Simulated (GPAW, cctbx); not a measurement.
# Structure factors of TlI by PBE, LDA, RPBE and r²SCAN

TlI, cubic, space group Pm3̄m (No. 221), with a = 4.289 Å. The same cell was run with PBE, LDA, RPBE and r²SCAN in GPAW, and the bars show how far three structure factors of the conventional cell lie from those by PBE. The cell and the atoms were relaxed with PBE first. Core electrons are frozen as in free atoms, for r²SCAN as in those by PBE.

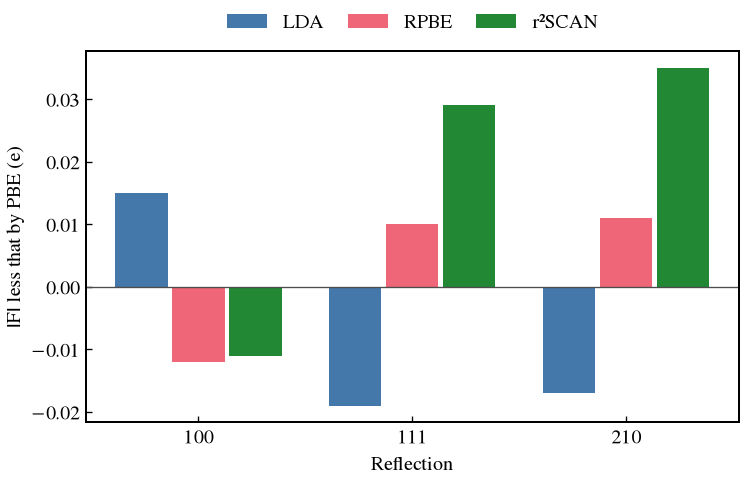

| functional | F(100) (e) | F(111) (e) | F(210) (e) |
| --- | --- | --- | --- |
| PBE | 27.269 | 26.485 | 25.249 |
| LDA | 27.284 | 26.466 | 25.232 |
| RPBE | 27.257 | 26.495 | 25.260 |
| r²SCAN | 27.258 | 26.514 | 25.284 |

The largest difference is 0.035 e, by r²SCAN on 210. For comparison, bonding itself changes |F| of 210 by 0.070 e with PBE, so the functional matters on that scale. Whether TlI takes this structure at room conditions isn't tested here.

Unless a measurement is named, the values are calculated.

Run times and hardware (TlI), on shared hosts:

| program | run | level | atoms | k-mesh | cutoff | hardware | runs | wall time |
| --- | --- | --- | --- | --- | --- | --- | --- | --- |
| GPAW | SCF and density | PBE | 2 | 5×5×5 | 450 eV | 4 MPI ranks of Arm Neoverse V2 | 1 | 4.2 s |
| GPAW | SCF and density | LDA | 2 | 5×5×5 | 450 eV | 4 MPI ranks of Arm Neoverse V2 | 1 | 3.8 s |
| cctbx | structure factors | – | – | – | – | 1 thread of Arm Neoverse V2 | 3 | 0.24 to 0.25 s each |
| GPAW | SCF and density | RPBE | 2 | 5×5×5 | 450 eV | 4 MPI ranks of Arm Neoverse V2 | 1 | 4.2 s |
| GPAW | SCF and density | r2SCAN | 2 | 5×5×5 | 450 eV | 4 MPI ranks of Arm Neoverse V2 | 1 | 21 s |

Each time is that of one step. Some steps read the files of earlier runs, which need not all be listed here.
